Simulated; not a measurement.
```sh
dft run in.yaml --threads 2 --pin off --events-out ev --progress --plain --max-ram 4352MiB
```

```yaml
crystal:
  periodic: [false, false, false]
  atoms:
    - {symbol: C, position_ang: [-1.044523, 0.636729, -0.981104]}
    - {symbol: Si, position_ang: [0.438953, 0.205021, -0.140647]}
    - {symbol: N, position_ang: [0.243058, -1.135056, 1.005798]}
    - {symbol: H, position_ang: [-1.566922, -0.034387, -1.661321]}
    - {symbol: H, position_ang: [-1.308398, 1.686994, -1.089463]}
    - {symbol: H, position_ang: [0.990946, 1.446821, 0.544620]}
    - {symbol: H, position_ang: [1.691394, -0.353733, -0.830454]}
    - {symbol: H, position_ang: [1.074785, -1.445645, 1.493970]}
    - {symbol: H, position_ang: [-0.519293, -1.006745, 1.658602]}
basis:
  gaussian: {orbitals: "def2-TZVPPD.json"}
total_charge: -1
hamiltonian: {xc: pbe0, dispersion: d4}
output: {orbitals: {seedname: orbitals}}
```

Describe the molecule in this file.

The species is CH₆NSi⁻. This geometry has C1 symmetry.

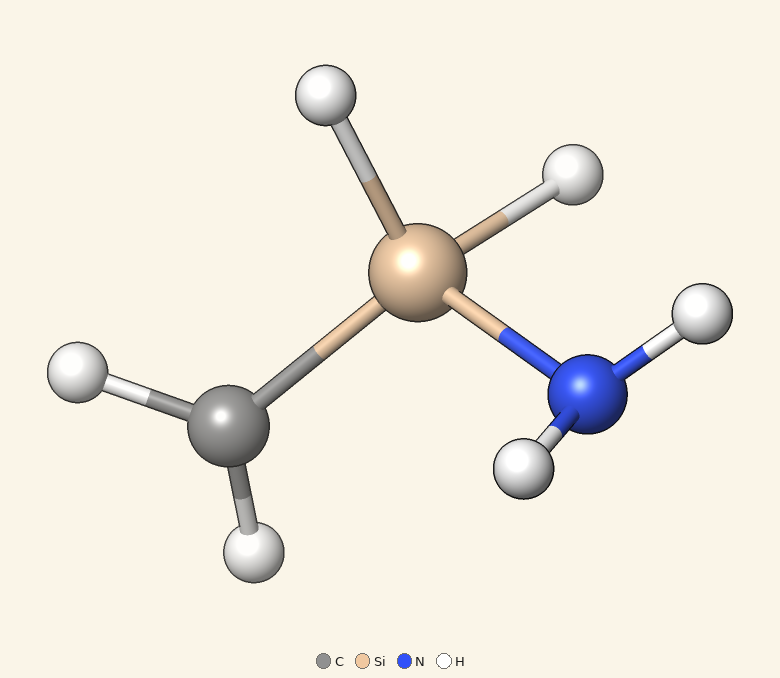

Run time: the PBE0-D4/def2-TZVPPD run behind this (9 atoms in its input) needed 4.5 s (wall time) on 2 threads of AMD EPYC 7R13. The host was shared, and the program was a development build.
